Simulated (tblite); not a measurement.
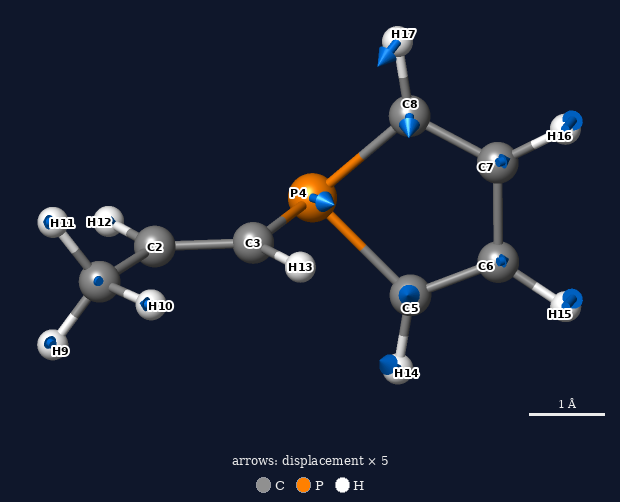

A relaxation of C7H9P. The starting structure is drawn; blue arrows show the displacements, 5 times their true length. The two geometries are superimposed by the best rigid fit.

A ball-and-stick model, seen at a tilt.

The calculation used tblite 0.8.0, GFN2-xTB geometry optimisation, gas phase. 

### Describe the change and its energy.

An H atom moves most after the best rigid fit: 0.12 Å. Largest moves by element: H 0.12 Å, P 0.10 Å, C 0.08 Å. Near-neighbour distances that change, for instance: C–P 1.884 → 1.807 Å, C–P 1.866 → 1.824 Å, C–C 1.507 → 1.490 Å, C–H 1.103 → 1.087 Å. Bond angles that change, for instance: P–C–H 119.4° → 116.1°, C–C–P 119.2° → 122.2°, P–C–H 125.6° → 122.9°. After 51 geometry steps the energy has fallen by 3.39 kcal/mol.
